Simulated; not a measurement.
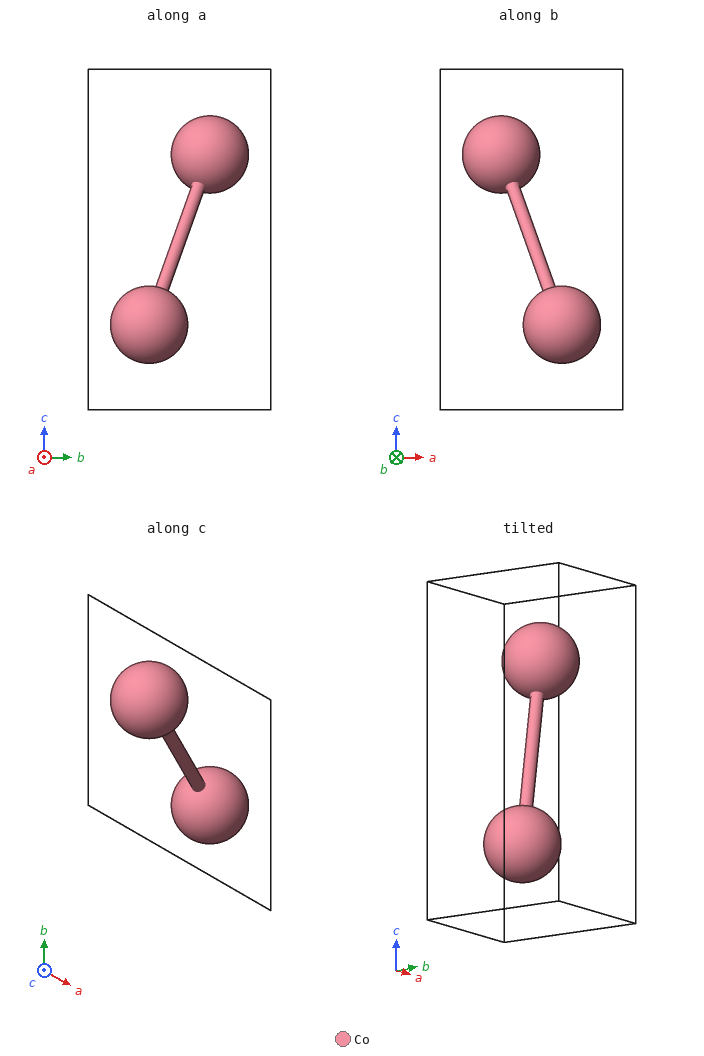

A ball-and-stick picture of a crystal structure, seen along the a axis, along the b axis, along the c axis and slightly off an axis. The outline marks the conventional unit cell.

Lattice parameters: a = 2.4930 Å, b = 2.4930 Å, c = 4.0312 Å, α = 90.000°, β = 90.000°, γ = 120.000°.

### Give the structure in the form of a CIF with its space group and independent sites.

```cif
data_structure
_symmetry_space_group_name_H-M 'P 63/m m c'
_symmetry_Int_Tables_number 194
_cell_length_a 2.4930
_cell_length_b 2.4930
_cell_length_c 4.0312
_cell_angle_alpha 90.000
_cell_angle_beta 90.000
_cell_angle_gamma 120.000
_cell_volume 21.70
loop_
_atom_site_label
_atom_site_type_symbol
_atom_site_symmetry_multiplicity
_atom_site_Wyckoff_symbol
_atom_site_fract_x
_atom_site_fract_y
_atom_site_fract_z
_atom_site_occupancy
Co1 Co 2 d 0.3333 0.6667 0.7500 1
```

The model was built from the standard structure of this element. Earlier steps of the study may have refined or changed the cell and positions. It was run through an electronic-structure code as a DFT input.

The PBE single point behind this (4 atoms in its input) took 2.1 min (wall time) on 8 threads (processor not recorded). The program was a development build.
